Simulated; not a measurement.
# Electronic density of states of amorphous SiO₀.₂₄N₁.₁₈ by PBEsol, PBE, r²SCAN and HSE06

Amorphous SiO₀.₂₄N₁.₁₈. The cell has 82 atoms. It was melted and quenched with a machine-learned potential, then relaxed with PBE. The same atoms were then run with PBEsol, PBE, r²SCAN and HSE06, each at the Γ point alone. Each curve has its zero at its own highest filled level.

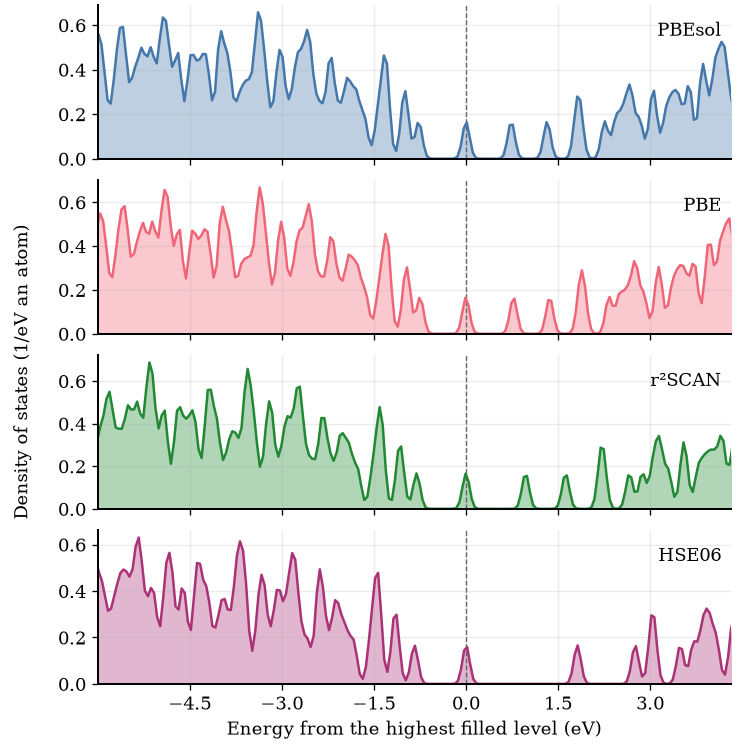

| functional | gap (eV) |
| --- | --- |
| PBEsol | 0.74 |
| PBE | 0.77 |
| r²SCAN | 0.97 |
| HSE06 | 1.81 |

From PBEsol to HSE06 the gap grows by 1.07 eV, from 0.74 to 1.81 eV.

Values given without a source come from calculations.

Measured cost of the runs behind these results (SCF and DOS, Si17N20O4, 82 atoms, k-mesh 1×1×1), all on 4 threads of Arm Neoverse V2, shared host:

| level | cutoff | wall time |
| --- | --- | --- |
| PBE | 420 eV | 10 s |
| HSE06 | 420 eV | 2.1 min |
| r2SCAN | 500 eV | 29 s |
| PBEsol | 420 eV | 9.8 s |
